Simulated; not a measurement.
Input file:

```
crystal:
  periodic: [false, false, false]
  atoms:
    - { symbol: Ga, position_ang: [-0.352097, -1.394308, 1.291276] }
    - { symbol: "N", position_ang: [0.245462, 1.081965, -0.667012] }
    - { symbol: O, position_ang: [-0.329967, -1.979847, -0.276905] }
    - { symbol: H, position_ang: [0.105601, 0.124738, -1.019658] }
    - { symbol: H, position_ang: [-0.385222, -0.919862, 2.754394] }
    - { symbol: H, position_ang: [1.173194, 1.399574, -0.973187] }
    - { symbol: H, position_ang: [-0.456872, 1.687539, -1.109108] }
basis:
  gaussian: { orbitals: def2-SVP }
hamiltonian:
  xc: revpbe
  dispersion: d4
relax:
  f_tol: 0.03
  max_steps: 50
output:
  orbitals: {}
```

Command:

```sh
dft run input.yaml --threads 2 --pin off --max-ram 3072MiB --backend cpu --events-out ev --progress --plain --runs-dir out
```

The fields are those of the relaxed geometry.

Level of theory: RKS revPBE-D4/def2-SVP.

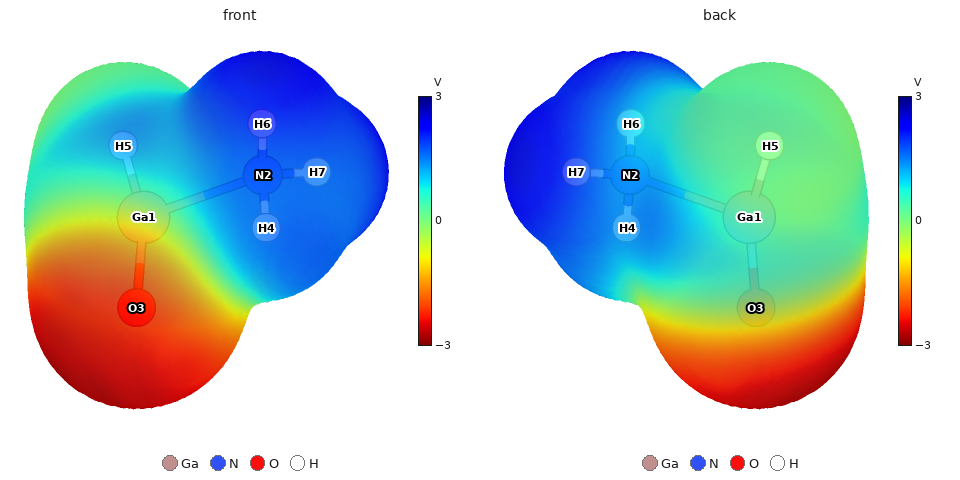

GaH4NO. The molecular electrostatic potential painted on the density surface at 0.002 e/bohr³, seen from the front and from behind; red is negative and blue positive.

Q: Which sites attract a positive test charge, and which a negative one?

A: A positive charge is drawn to the negative regions and a negative charge to the positive ones. The most negative region (about −2.8 V) lies over O3, the most positive (about +2.4 V) over H6 and H7. O3 is a likely acceptor of a hydrogen bond.

Cost: the revPBE-D4/def2-SVP relaxation behind this (7 atoms in its input) needed 5.9 s of wall time on 2 threads of Intel Xeon Platinum 8488C (Sapphire Rapids), with a peak memory of 0.13 GiB. The host was shared with other jobs. The program was a development build.
